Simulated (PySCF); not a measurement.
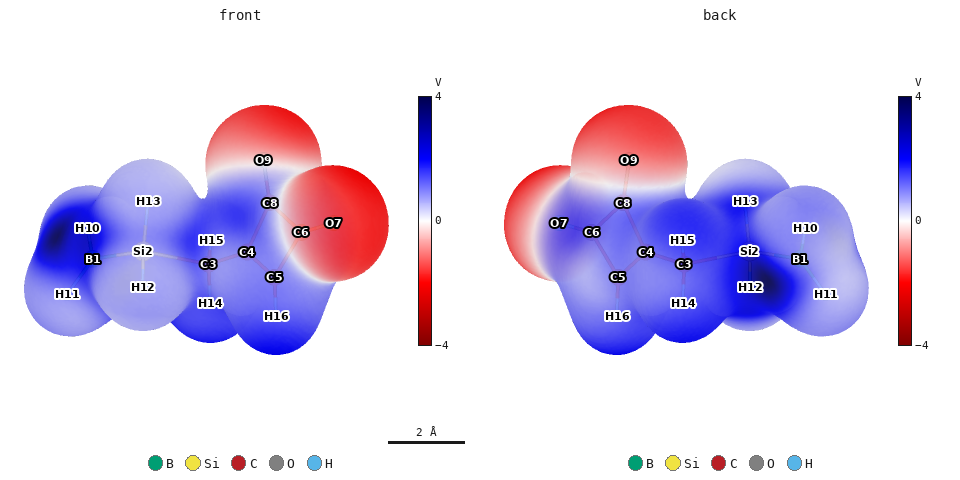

The picture shows: C5H7BO2Si. The molecular electrostatic potential painted on the density surface at 0.004 e/bohr³, seen from the front and from behind; the colour scale runs from red (negative) to blue (positive).

Geometry: GFN2-xTB.

The calculation used PBE0/pcSseg-1, SCF density, gas phase, non-relativistic in PySCF.

```xyz
16

B     3.2946    0.2410    0.2495
Si    1.4231    0.7888    0.0846
C     0.3616   -0.8567    0.2098
C    -1.0281   -0.4773    0.2818
C    -2.0604   -0.3022   -0.6009
C    -3.0172    0.1281    0.4292
O    -4.1755    0.4339    0.4711
C    -1.8577   -0.0168    1.4388
O    -1.6540    0.1731    2.6029
H     3.7458   -0.0735    1.2805
H     4.0076    0.1966   -0.6753
H     0.9702    1.3889   -1.1848
H     0.8907    1.6712    1.1326
H     0.5724   -1.4827   -0.6551
H     0.6669   -1.3651    1.1217
H    -2.1477   -0.4384   -1.6630
```

Q: Which sites attract a positive test charge, and which a negative one?

A: A positive charge is drawn to the negative regions and a negative charge to the positive ones. The most negative region (about −1.9 V, or −44 kcal/mol for a unit charge) lies over O7, the most positive (about +3.7 V, or +85 kcal/mol for a unit charge) over B1. O7 is a likely acceptor of a hydrogen bond.

Q: What dipole moment does the calculation give?

A: Its dipole moment is 6.21 D.

Timing: the PBE0/pcSseg-1 NMR shielding run behind this (16 atoms in its input) needed 83 s of wall time on one thread of Arm Neoverse N1, with a peak memory of 0.85 GiB. The host was shared with other jobs, which can slow a run.
